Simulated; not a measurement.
# CH5AlFNO: what the fields show

Input file:

```
crystal:
  periodic: [false, false, false]
  atoms:
    - { symbol: "N", position_ang: [0.0025, -1.1674, 1.6329] }
    - { symbol: C, position_ang: [0.0602, -0.5661, 0.2788] }
    - { symbol: F, position_ang: [1.0771, -1.1903, -0.3933] }
    - { symbol: O, position_ang: [0.3956, 0.8274, 0.3779] }
    - { symbol: Al, position_ang: [0.203, 1.6304, -1.2991] }
    - { symbol: H, position_ang: [-0.2508, -2.1281, 1.5266] }
    - { symbol: H, position_ang: [-0.8529, -0.6894, 2.087] }
    - { symbol: H, position_ang: [0.38858, 0.96376, 1.35844] }
    - { symbol: H, position_ang: [-1.196, 2.2308, -1.7441] }
    - { symbol: H, position_ang: [1.4953, 1.7439, -2.1903] }
magnetization:
  spin_polarized: true
basis:
  gaussian: { orbitals: "6-31G*" }
hamiltonian:
  xc: pbe
  dispersion: d4
relax:
  f_tol: 0.02
  max_steps: 50
output:
  orbitals: {}
```

Launched as:

```sh
dft run input.yaml --threads 2 --pin off --max-ram 3072MiB --backend cpu --events-out ev --progress --plain --runs-dir out
```

The fields are those of the run's last geometry, not of the input's.

These are results of UKS PBE-D4/6-31G*, not measurements.

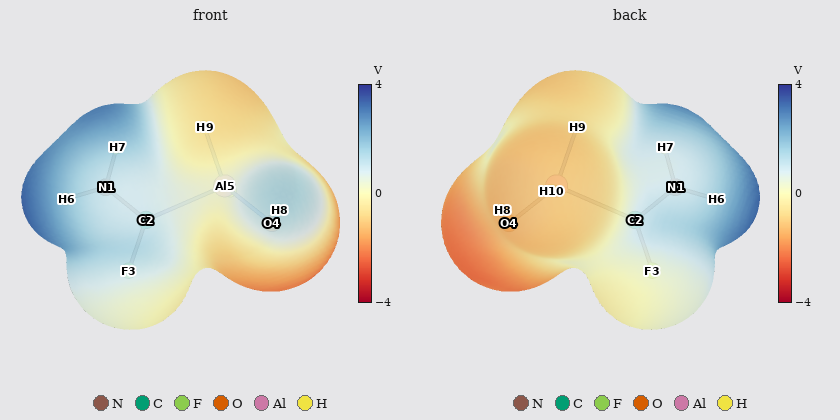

Figure 1. The molecular electrostatic potential painted on the density surface at 0.002 e/bohr³, seen from the front and from behind; the colour scale runs from red (negative) to blue (positive).

Question: Describe the electrostatic potential map.

Answer: The most negative region (about −2.3 V) lies over O4, the most positive (about +3.3 V) over H6. O4 is a likely acceptor of a hydrogen bond.

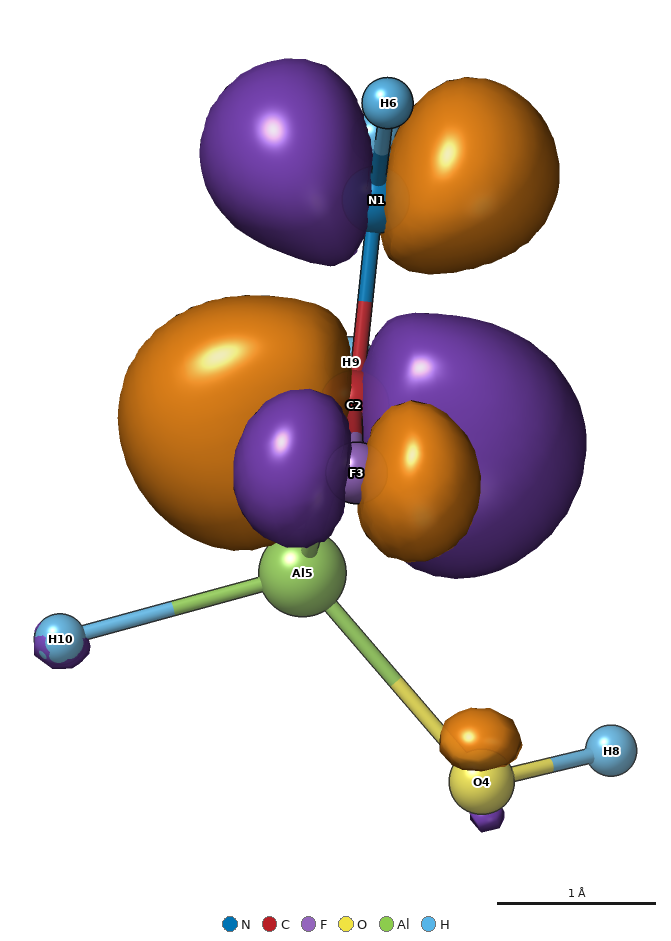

Figure 2. The LUMO at ±0.15 Å⁻³ᐟ² (orange and purple are the two phases), seen at an oblique angle.

Question: What is the character of this orbital?

Answer: By Hirshfeld shares it lies mainly on C2 (about 50 %), N1 (about 25 %) and F3 (about 10 %). Its energy is −2.81 eV.

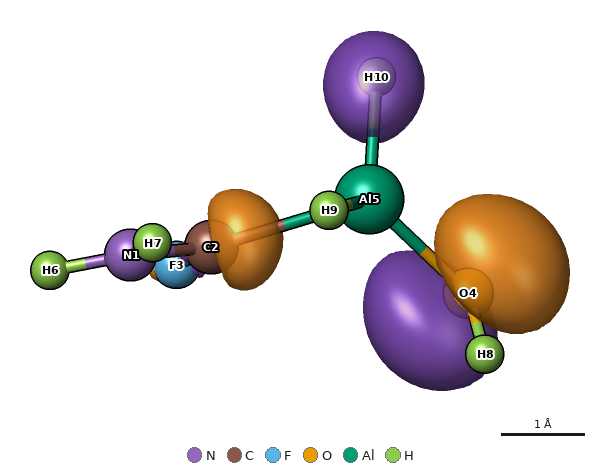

Figure 3. The HOMO at ±0.15 Å⁻³ᐟ² (orange and purple are the two phases), seen from one side.

Question: What is the character of this orbital?

Answer: By Hirshfeld shares it lies mainly on O4 (about 70 %) and H10 (about 10 %); largely a lone pair of O4. Its energy is −5.62 eV.

Run time: the PBE-D4/6-31G* relaxation behind this (10 atoms in its input) took 2.3 min on 2 threads of Intel Xeon Platinum 8259CL (Skylake/Cascade Lake), with a peak memory of 0.24 GiB. The host was shared, and the program was a development build.
